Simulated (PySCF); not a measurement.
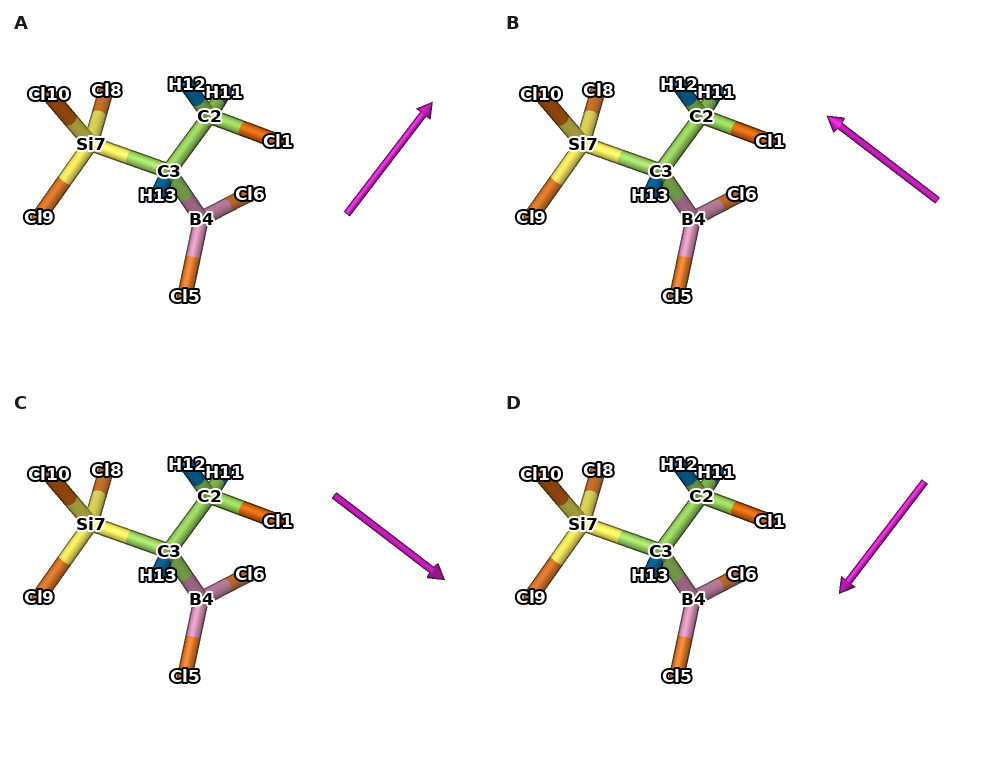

The same molecule four times, each with an arrow. Computed geometry: GFN2-xTB optimisation. No frequency run is at hand to confirm it as a minimum. Properties computed with PBE0/pcSseg-1, gas phase (PySCF 2.14.0).

Which arrow points along the dipole moment, from the negative to the positive end?

Answer. B. The dipole moment is 1.16 D; it points from the side of Cl5, Cl6 to the side of Cl10 (the outermost atoms at the two ends).

The geometry is semi-empirical. Around B, Si such bond lengths and angles can be off by a tenth of an ångström or more and by several degrees, and values that hang on the shape move with them.

The PBE0/pcSseg-1 NMR shielding run behind this (13 atoms in its input) needed 1.9 min of wall time on one thread of Arm Neoverse V1, with a peak memory of 1 GiB. The host was shared, so the time is rough.
